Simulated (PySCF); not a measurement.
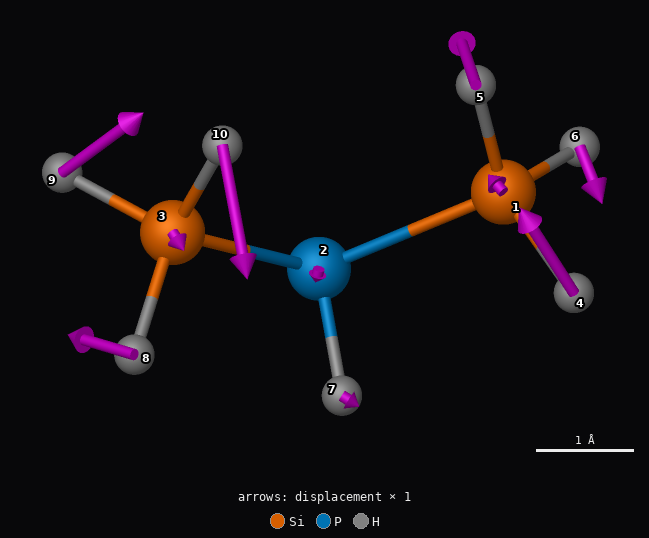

This is a relaxation of Si₂PH₇. The starting structure is drawn; purple arrows show the displacements, at their true length. The two geometries are superimposed by the best rigid fit.

A ball-and-stick model, seen at a tilt.

The start comes from GFN2-xTB.

Computed with PySCF 2.14.0, density-fitted response routines, PBE0-D3(BJ)/def2-SVP geometry optimisation, gas phase. 

Which element moves most?

Hydrogen: up to 1.46 Å, against 0.27 Å for silicon.

Describe the change and its energy.

Over 18 geometry steps the energy falls by 5.60 kcal/mol. H10 moves most after the best rigid fit: 1.46 Å. By element the largest moves are H 1.46 Å, Si 0.27 Å, P 0.17 Å. Some distances before and after: P2–H7 1.377 → 1.430 Å, Si1–H4 1.463 → 1.496 Å, Si1–H5 1.464 → 1.494 Å, Si1–P2 2.235 → 2.263 Å. Bond angles that change, for instance: Si1–P2–Si3 104.4° → 96.7°, P2–Si1–H4 111.1° → 113.6°, P2–Si1–H5 109.9° → 107.5°. Among other motions, groups turn about P2–Si3 by about 60°, Si1–P2 by about 45°.

Run time: the PBE0-D3(BJ)/def2-SVP geometry optimisation behind this (10 atoms in its input) took 71 s on one thread (processor not recorded).
